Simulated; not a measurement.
**ReS: a scan of the volume**

This session on ReS sets out to follow energy and moments against volume.

Program: an electronic-structure code. Level of theory: DFT PBEsol, scalar-relativistic, plane waves, PAW. These are calculated values, not measurements.

### Step 1. The starting structure

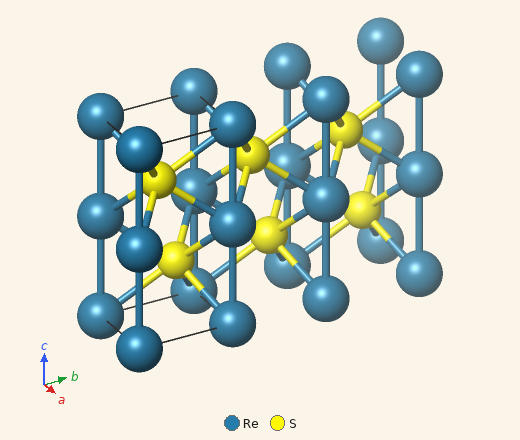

The starting structure, seen slightly off an axis (rhenium blue, sulfur yellow). 1×3×1 cells are drawn. Atoms on the faces are drawn again on the opposite ones.

Coordinates:

```
CELL_PARAMETERS angstrom
3.52888 0.00000 0.00000
-1.76444 3.05610 0.00000
0.00000 0.00000 5.35733
ATOMIC_POSITIONS crystal
Re 0.00000 0.00000 0.00000
Re 0.00000 0.00000 0.50000
S 0.33333 0.66667 0.25000
S 0.66667 0.33333 0.75000
```

This cell was relaxed beforehand with the same method: volume 14.44 Å³/atom, gap on the mesh none (metal).

The structure is invented: a known structure type filled with these elements, not a reported compound.

### Step 2. V/V0 = 1.06, start: large parallel starting moments

input.yaml

```yaml
crystal:
  lattice:
    - [3.5980908103, 0.0, 0.0]
    - [-1.7990454052, 3.1160380468, 0.0]
    - [0.0, 0.0, 5.4624000262]
  atoms:
    - { symbol: Re, position: [0.0, 0.0, 0.0], spin: 3.5 }
    - { symbol: Re, position: [0.0, 0.0, 0.5], spin: 3.5 }
    - { symbol: S, position: [0.3333333333, 0.6666666667, 0.25] }
    - { symbol: S, position: [0.6666666667, 0.3333333333, 0.75] }
basis:
  ecutwfc: 420
kpoints:
  mp_grid: { grid: [12, 12, 8] }
hamiltonian:
  xc: pbesol
scf:
  occupations: { method: gaussian, width: 0.1 }
  lower_state_search: "off"
output:
  forces: true
  stress: true
  eigenvalues: true
  populations: true
magnetization:
  spin_polarized: true
```

Started as:

```sh
> dft run input.yaml --threads 1 --pin off --max-ram 2560MiB --backend cpu --events-out ev --progress --plain --runs-dir out
```

The log of the run, shortened:

```text
Warning: RAYON_NUM_THREADS=1 ignored (pool sized by the plan → 1); use --threads N
[...]
Pseudopotentials: kind: paw
Pseudopotential: Re, paw, valence charge 15, recommended cutoff 420 eV (normal), Re.paw
Pseudopotential: S, paw, valence charge 6, recommended cutoff 420 eV (normal), S.paw
Functional definition: PBEsol
[...]
Crystal: 4 atoms, lattice volume = 61.243 Å³
Basis set: ecut = 420 eV, 1147 PW (Γ), exchange–correlation on 50×50×80 points (8 copies of the dense FFT grid, shifted against one another)
Bands: 30, of which v1, the nominal top of the filled ones, is band 21 counted from 1 (20 counted from 0)
Symmetry: 24 space group operations
Space group: P63/mmc (ITA 194), of the structure as read, at distance tolerance 3.9e-5 Å
Magnetic group: BNS 194.263 (UNI 1493), of the structure as read, at distance tolerance 3.9e-5 Å
k-points: 95 of 1152
[...]
Starting moments: Σ|m| = 7 μB on 2 of 4 sites
[...]
SCF iter   1: F=—  HF=-23241.179167 eV  |F-HF|=—  |Δ(HF+E_count)|=         —  Δρ=5.62e-2 (↑5.62e-2 ↓5.58e-2)  dr2=5.03e-1  dr2_m=1.52e0  M=3.011 μB ∫|m|=3.232 μB  β_m=0.30  ethr=1.19e-3  ⟨swp⟩=1.0  Hψ=30596  notcnv=0
[...]
spin=Collinear: Kerker preconditioning applied to the charge; magnetization (m = ρ↑ − ρ↓) channel mixes plain (no charge-response kernel on spin).
spin-set hold released at iteration 1 (the charge has settled, or the pull on large starting moments outlasts its swing): the magnetisation degrees of freedom join the quasi-Newton model from the next iteration; the mixer history was flushed
[...]
SCF iter  11: F=-23242.846502 eV  HF=-23242.846502 eV  |F-HF|=7.28e-12  |Δ(HF+E_count)|=  4.98e-10  Δρ=1.70e-7 (↑1.70e-7 ↓1.47e-7)  dr2=5.48e-11  dr2_m=3.36e-12  M=0.000 μB ∫|m|=0.000 μB  ethr=3.61e-12  ⟨swp⟩=1.0  Hψ=13569  notcnv=0
WARN: the starting moments were not kept: the SCF closed with an absolute magnetisation of 1.5e-6 μB, where they sum to 7 μB in size (2 sites). That is at most 0.1 of that sum. Measured as dr2_m measures the in/out step, that magnetisation stands 2.9e-13 eV from none, at or under the [...]
SCF converged after 11 iterations
Magnetization: 0.0000 μB (21.0000 up, 21.0000 down)
Absolute magnetization: 0.0000 μB (∫|ρ↑−ρ↓|, with the PAW one-centre terms)
Spin contamination: 0.0000 ħ² per cell (⟨S²⟩ above its minimum at these occupations)
Per-site moments (μB) at R_I (Å): [(1.5792599617948564e-7, 1.0254821795283569), (1.5792599615446942e-7, 1.0254821795283566), (-6.122216828050584e-8, 1.0254821795283569), (-6.122216828347612e-8, 1.0254821795283566)]
Free energy (F): -23242.846502 eV
[...]
E sigma→0 (E₀):  -23242.839813 eV
Entropy (-TS):   -0.013377 eV (-3.344 meV/atom)
Fermi energy:    17.066345 eV
[...]
--- Forces (eV/Å), atoms counted from 1 ---
  atom   1  Re     0.00000000    -0.00000000     0.00000000
  atom   2  Re    -0.00000000    -0.00000000     0.00000000
  atom   3  S      0.00000000     0.00000000     0.00000000
  atom   4  S     -0.00000000     0.00000000    -0.00000000
[...]
--- Stress (GPa, compression-positive) ---
      -11.020663      -0.000000      -0.000000
       -0.000000     -11.020663       0.000000
       -0.000000       0.000000     -15.091186
  P = ⅓ Tr σ = -12.3775 GPa (-123.775 kbar)
--- Band table (eV; the first three rows and the last of 190) ---
[...]
--- Löwdin populations: 4 sites ---
  site symbol       q [e]    m [muB]
     0     Re     14.8086     0.0000
     1     Re     14.8086     0.0000
     2      S      5.9541    -0.0000
     3      S      5.9541    -0.0000
  spilling = 0.011299 (of n_electrons = 42.000000)
```

Run time: 24 s. Hardware: 1 thread of Arm Neoverse V2, shared host; peak memory 0.48 GiB.

Result: -5810.7100 eV/atom at zero smearing, pressure -12.38 GPa and no gap on the mesh. The moments have vanished. The log warns that the starting moments were lost.

### Step 3. V/V0 = 1.12, start: large parallel starting moments

input.yaml, as its differences from that of step 2:

```diff
@@ -2,5 +2,5 @@
   lattice:
-    - [3.5980908103, 0.0, 0.0]
-    - [-1.7990454052, 3.1160380468, 0.0]
-    - [0.0, 0.0, 5.4624000262]
+    - [3.6647372217, 0.0, 0.0]
+    - [-1.8323686109, 3.1737555322, 0.0]
+    - [0.0, 0.0, 5.5635785063]
   atoms:
```

Started as:

```sh
> dft run input.yaml --threads 1 --pin off --max-ram 2560MiB --backend cpu --events-out ev --progress --plain --runs-dir out
```

The log of the run, shortened:

```text
Warning: RAYON_NUM_THREADS=1 ignored (pool sized by the plan → 1); use --threads N
[...]
[... 4 set-up lines as earlier in the session ...]
[...]
Crystal: 4 atoms, lattice volume = 64.710 Å³
Basis set: ecut = 420 eV, 1267 PW (Γ), exchange–correlation on 50×50×80 points (8 copies of the dense FFT grid, shifted against one another)
Bands: 30, of which v1, the nominal top of the filled ones, is band 21 counted from 1 (20 counted from 0)
[... 1 set-up line as earlier in the session ...]
Space group: P63/mmc (ITA 194), of the structure as read, at distance tolerance 4.0e-5 Å
Magnetic group: BNS 194.263 (UNI 1493), of the structure as read, at distance tolerance 4.0e-5 Å
k-points: 95 of 1152
[...]
Starting moments: Σ|m| = 7 μB on 2 of 4 sites
[...]
WARN: the starting moments were not kept: the SCF closed with an absolute magnetisation of 9.8e-6 μB, where they sum to 7 μB in size (2 sites). That is at most 0.1 of that sum. Measured as dr2_m measures the in/out step, that magnetisation stands 1.3e-11 eV from none, at or under the [...]
Per-site moments (μB) at R_I (Å): [(-2.619898005430753e-6, 1.0444768939063989), (-2.6198980054443886e-6, 1.0444768939063989), (9.302287844116607e-8, 1.0444768939063989), (9.30228785265406e-8, 1.0444768939063989)]
Free energy (F): -23242.479156 eV
[...]
E sigma→0 (E₀):  -23242.471957 eV
Entropy (-TS):   -0.014398 eV (-3.600 meV/atom)
Fermi energy:    15.910190 eV
[...]
--- Forces (eV/Å), atoms counted from 1 ---
  atom   1  Re    -0.00000000    -0.00000000    -0.00000000
  atom   2  Re    -0.00000000     0.00000000     0.00000000
  atom   3  S      0.00000000     0.00000000     0.00000000
  atom   4  S     -0.00000000    -0.00000000     0.00000000
[...]
--- Stress (GPa, compression-positive) ---
      -18.709995      -0.000000       0.000000
       -0.000000     -18.709995       0.000000
        0.000000       0.000000     -25.751792
  P = ⅓ Tr σ = -21.0573 GPa (-210.573 kbar)
--- Band table (eV; the first three rows and the last of 190) ---
[...]
--- Löwdin populations: 4 sites ---
  site symbol       q [e]    m [muB]
     0     Re     14.7743    -0.0000
     1     Re     14.7743    -0.0000
     2      S      6.0017     0.0000
     3      S      6.0017     0.0000
  spilling = 0.010666 (of n_electrons = 42.000000)
```

Wall time 25 s (1 thread of Arm Neoverse V2, shared host); peak memory 0.49 GiB.

This run gives -5810.6180 eV/atom at zero smearing, pressure -21.06 GPa and no gap on the mesh. The moments have vanished. The log warns that the starting moments were lost.

### Step 4. V/V0 = 1.2, start: large parallel starting moments

input.yaml, as its differences from that of step 3:

```diff
@@ -2,5 +2,5 @@
   lattice:
-    - [3.6647372217, 0.0, 0.0]
-    - [-1.8323686109, 3.1737555322, 0.0]
-    - [0.0, 0.0, 5.5635785063]
+    - [3.7499940646, 0.0, 0.0]
+    - [-1.8749970323, 3.247590124, 0.0]
+    - [0.0, 0.0, 5.6930101981]
   atoms:
```

Started as:

```sh
> dft run input.yaml --threads 1 --pin off --max-ram 2560MiB --backend cpu --events-out ev --progress --plain --runs-dir out
```

The log of the run, shortened:

```text
Warning: RAYON_NUM_THREADS=1 ignored (pool sized by the plan → 1); use --threads N
[...]
[... 4 set-up lines as earlier in the session ...]
[...]
Crystal: 4 atoms, lattice volume = 69.332 Å³
Basis set: ecut = 420 eV, 1387 PW (Γ), exchange–correlation on 54×54×80 points (8 copies of the dense FFT grid, shifted against one another)
Bands: 30, of which v1, the nominal top of the filled ones, is band 21 counted from 1 (20 counted from 0)
[... 1 set-up line as earlier in the session ...]
Space group: P63/mmc (ITA 194), of the structure as read, at distance tolerance 4.1e-5 Å
Magnetic group: BNS 194.263 (UNI 1493), of the structure as read, at distance tolerance 4.1e-5 Å
k-points: 95 of 1152
[...]
Starting moments: Σ|m| = 7 μB on 2 of 4 sites
[...]
WARN: the starting moments were not kept: the SCF closed with an absolute magnetisation of 1.1e-5 μB, where they sum to 7 μB in size (2 sites). That is at most 0.1 of that sum. Measured as dr2_m measures the in/out step, that magnetisation stands 1.6e-11 eV from none, at or under the [...]
Per-site moments (μB) at R_I (Å): [(-4.025364832534176e-6, 1.068775717278013), (-4.025364832557863e-6, 1.068775717278013), (5.731111083831214e-7, 1.068775717278013), (5.731111083964166e-7, 1.068775717278013)]
Free energy (F): -23241.753680 eV
[...]
E sigma→0 (E₀):  -23241.745665 eV
Entropy (-TS):   -0.016030 eV (-4.007 meV/atom)
Fermi energy:    14.536734 eV
[...]
--- Forces (eV/Å), atoms counted from 1 ---
  atom   1  Re    -0.00000000     0.00000000    -0.00000000
  atom   2  Re     0.00000000    -0.00000000     0.00000000
  atom   3  S     -0.00000000     0.00000000     0.00000000
  atom   4  S      0.00000000    -0.00000000     0.00000000
[...]
--- Stress (GPa, compression-positive) ---
      -25.345848      -0.000000       0.000000
       -0.000000     -25.345848       0.000000
        0.000000       0.000000     -35.097525
  P = ⅓ Tr σ = -28.5964 GPa (-285.964 kbar)
--- Band table (eV; the first three rows and the last of 190) ---
[...]
--- Löwdin populations: 4 sites ---
  site symbol       q [e]    m [muB]
     0     Re     14.7336    -0.0000
     1     Re     14.7336    -0.0000
     2      S      6.0585     0.0000
     3      S      6.0585     0.0000
  spilling = 0.009900 (of n_electrons = 42.000000)
```

Run time: 28 s. Hardware: 1 thread of Arm Neoverse V2, shared host; peak memory 0.51 GiB.

Read-out: -5810.4364 eV/atom at zero smearing, pressure -28.60 GPa and no gap on the mesh. The moments have vanished. The log warns that the starting moments were lost.

### Step 5. V/V0 = 1.3, start: large parallel starting moments

input.yaml, as its differences from that of step 4:

```diff
@@ -2,5 +2,5 @@
   lattice:
-    - [3.7499940646, 0.0, 0.0]
-    - [-1.8749970323, 3.247590124, 0.0]
-    - [0.0, 0.0, 5.6930101981]
+    - [3.8513939964, 0.0, 0.0]
+    - [-1.9256969982, 3.3354050409, 0.0]
+    - [0.0, 0.0, 5.846949334]
   atoms:
```

Started as:

```sh
> dft run input.yaml --threads 1 --pin off --max-ram 2560MiB --backend cpu --events-out ev --progress --plain --runs-dir out
```

The log of the run, shortened:

```text
Warning: RAYON_NUM_THREADS=1 ignored (pool sized by the plan → 1); use --threads N
[...]
[... 4 set-up lines as earlier in the session ...]
[...]
Crystal: 4 atoms, lattice volume = 75.110 Å³
Basis set: ecut = 420 eV, 1495 PW (Γ), exchange–correlation on 54×54×80 points (8 copies of the dense FFT grid, shifted against one another)
Bands: 30, of which v1, the nominal top of the filled ones, is band 21 counted from 1 (20 counted from 0)
[... 1 set-up line as earlier in the session ...]
Space group: P63/mmc (ITA 194), of the structure as read, at distance tolerance 4.2e-5 Å
Magnetic group: BNS 194.263 (UNI 1493), of the structure as read, at distance tolerance 4.2e-5 Å
k-points: 95 of 1152
[...]
Starting moments: Σ|m| = 7 μB on 2 of 4 sites
[...]
WARN: the starting moments were not kept: the SCF closed with an absolute magnetisation of 7.6e-6 μB, where they sum to 7 μB in size (2 sites). That is at most 0.1 of that sum. Measured as dr2_m measures the in/out step, that magnetisation stands 6.2e-12 eV from none, at or under the [...]
Per-site moments (μB) at R_I (Å): [(2.5549420747305768e-6, 1.0976754389812793), (2.5549420747298496e-6, 1.097675438981279), (-4.791461894106687e-7, 1.0976754389812793), (-4.791461893536046e-7, 1.097675438981279)]
Free energy (F): -23240.618882 eV
[...]
E sigma→0 (E₀):  -23240.608955 eV
Entropy (-TS):   -0.019855 eV (-4.964 meV/atom)
Fermi energy:    13.037246 eV
[...]
--- Forces (eV/Å), atoms counted from 1 ---
  atom   1  Re     0.00000000    -0.00000000     0.00000000
  atom   2  Re     0.00000000     0.00000000     0.00000000
  atom   3  S     -0.00000000     0.00000000     0.00000000
  atom   4  S      0.00000000    -0.00000000     0.00000000
[...]
--- Stress (GPa, compression-positive) ---
      -29.805221       0.000000       0.000000
        0.000000     -29.805221       0.000000
        0.000000       0.000000     -41.512807
  P = ⅓ Tr σ = -33.7077 GPa (-337.077 kbar)
--- Band table (eV; the first three rows and the last of 190) ---
[...]
--- Löwdin populations: 4 sites ---
  site symbol       q [e]    m [muB]
     0     Re     14.6895     0.0000
     1     Re     14.6895     0.0000
     2      S      6.1203    -0.0000
     3      S      6.1203    -0.0000
  spilling = 0.009053 (of n_electrons = 42.000000)
```

It took 33 s on 1 thread of Arm Neoverse V2, shared host; peak memory 0.53 GiB.

Read-out: -5810.1522 eV/atom at zero smearing, pressure -33.71 GPa and no gap on the mesh. The moments have vanished. The log warns that the starting moments were lost.

### Step 6. The sweep of the volume side by side

The cell is scaled evenly at fixed fractional positions; V0 is the volume of the base cell. Start: large parallel starting moments.

```tsv
V/V0	energy above the lowest (meV/atom)	pressure (GPa)
1.06	0.00	-12.4
1.12	92.0	-21.1
1.20	274	-28.6
1.30	558	-33.7
```

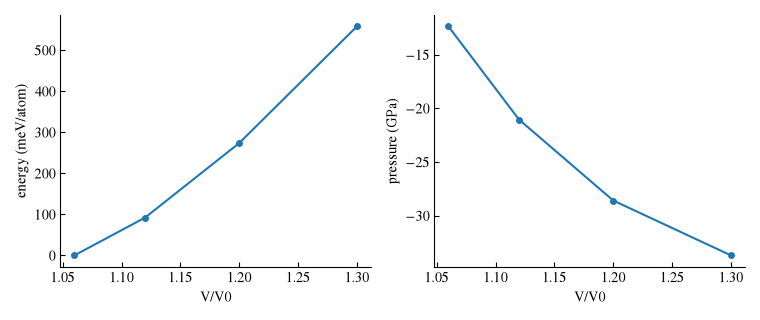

Energy above the lowest point and pressure against volume.

### Step 7. Results

| quantity | value |
| --- | --- |
| lowest point, start “large parallel starting moments” | V/V0 = 1.06 |

For the start “large parallel starting moments” the lowest point lies at V/V0 = 1.06, the smallest volume tried; all points are expanded cells, and the minimum lies below them. From this start no run keeps a moment; that shows where this start leads, and other orders were not tried at these volumes. Spin-orbit coupling is left out for Re.
